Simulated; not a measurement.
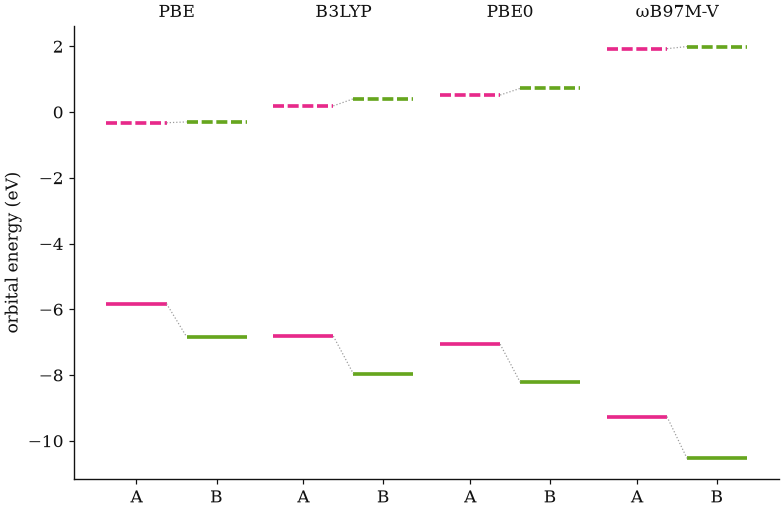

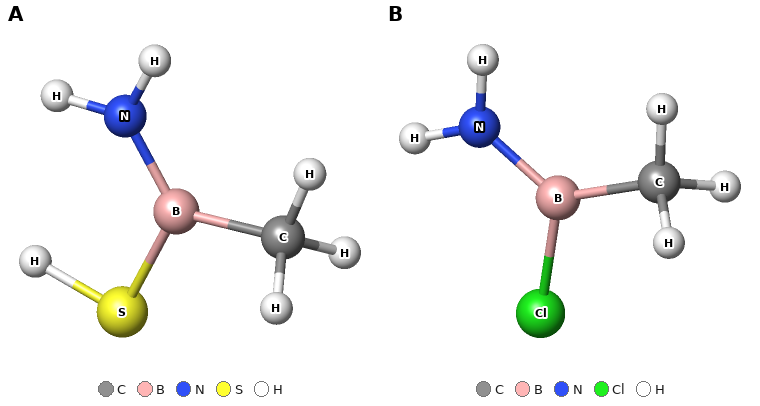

One change: A, CH₆BNS (SMILES CB(N)S), becomes B, CH₅BClN (SMILES CB(N)Cl). SH on B is replaced by Cl. HOMO (solid) and LUMO (dashed) computed in def2-TZVPP at PBE0-D4/def2-TZVP geometries, both minima by their frequencies, gas phase. Empty levels above zero depend strongly on the basis.

### What does the change do to HOMO and LUMO?

PBE: the HOMO falls by 1.00 eV, the LUMO rises by 0.02 eV, and the separation goes from 5.50 to 6.53 eV. B3LYP: the HOMO falls by 1.15 eV, the LUMO rises by 0.22 eV, and the separation goes from 7.00 to 8.36 eV. PBE0: the HOMO falls by 1.16 eV, the LUMO rises by 0.20 eV, and the separation goes from 7.58 to 8.94 eV. ωB97M-V: the HOMO falls by 1.27 eV, the LUMO rises by 0.06 eV, and the separation goes from 11.19 to 12.53 eV.

### Do the functionals agree on the effect?

They agree on the direction for both levels; the HOMO shift lies between −1.27 and −1.00 eV and the LUMO shift between 0.02 and 0.22 eV, while the separations themselves differ by up to 6.0 eV between functionals.
